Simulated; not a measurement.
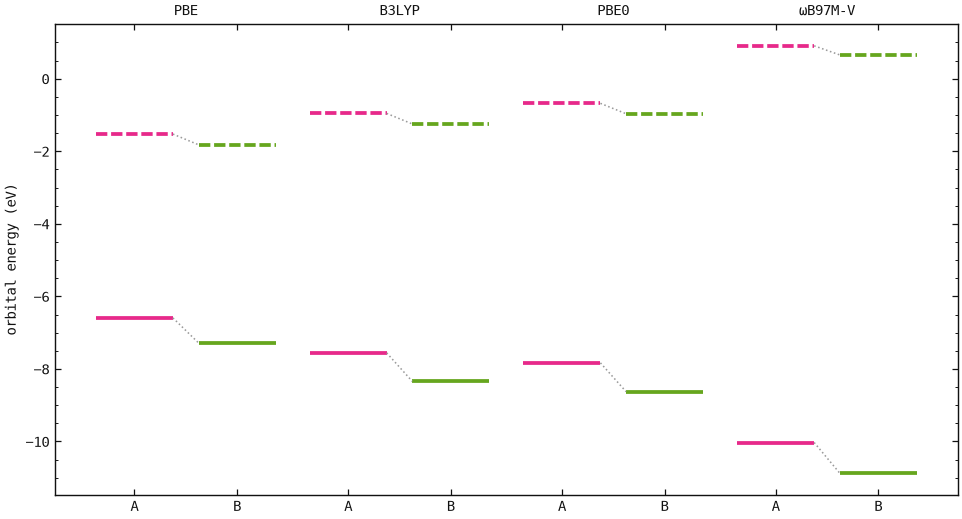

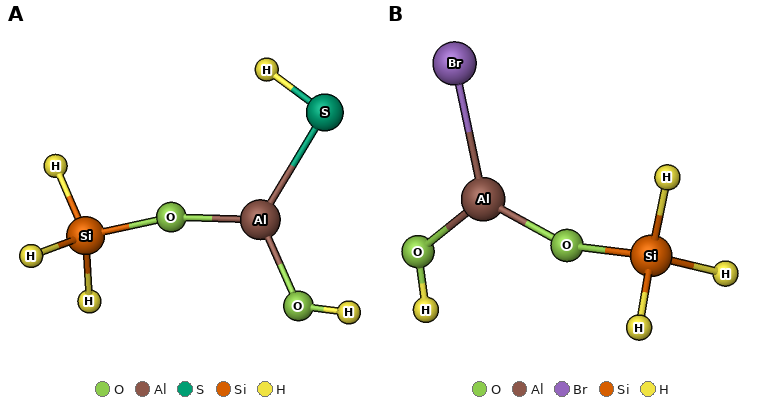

One change: A, AlSiH₅SO₂ (SMILES [OH][Al]([SH])[O][SiH3]), becomes B, AlSiH₄O₂Br (SMILES [OH][Al]([Br])[O][SiH3]). SH on Al is replaced by Br. HOMO (solid) and LUMO (dashed) computed in def2-TZVPP at PBE0-D4/def2-TZVP geometries, both minima by their frequencies, gas phase. Empty levels above zero depend strongly on the basis.

What does the change do to HOMO and LUMO?

Answer. PBE: the HOMO falls by 0.69 eV, the LUMO falls by 0.30 eV, and the separation goes from 5.07 to 5.46 eV. B3LYP: the HOMO falls by 0.79 eV, the LUMO falls by 0.29 eV, and the separation goes from 6.60 to 7.10 eV. PBE0: the HOMO falls by 0.79 eV, the LUMO falls by 0.29 eV, and the separation goes from 7.15 to 7.66 eV. ωB97M-V: the HOMO falls by 0.85 eV, the LUMO falls by 0.25 eV, and the separation goes from 10.94 to 11.53 eV.

Do the functionals agree on the effect?

Answer. They agree on the direction for both levels; the HOMO shift lies between −0.85 and −0.69 eV and the LUMO shift between −0.30 and −0.25 eV, while the separations themselves differ by up to 6.1 eV between functionals.

Caveats: one conformer of each flexible molecule.
